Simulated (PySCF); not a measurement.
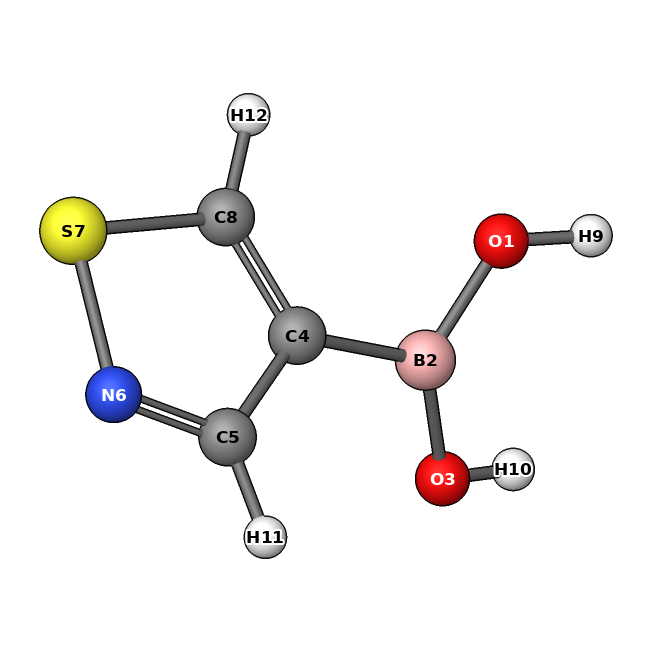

The questions are on isotropic NMR shieldings of the H atoms. Geometry: a frame of a GFN2-xTB molecular-dynamics simulation, not a minimum. Properties computed with GIAO PBE0/pcSseg-1 NMR shielding, non-relativistic, gas phase (PySCF 2.14.0).

Give the isotropic NMR shieldings of the H atoms atom by atom.

| atom | σ (ppm) |
| --- | --- |
| H9 | 28.87 |
| H10 | 30.09 |
| H11 | 23.60 |
| H12 | 22.91 |

Time and hardware: the PBE0/pcSseg-1 NMR shielding run behind this (12 atoms in its input) took 62 s of wall time on one thread (processor not recorded).
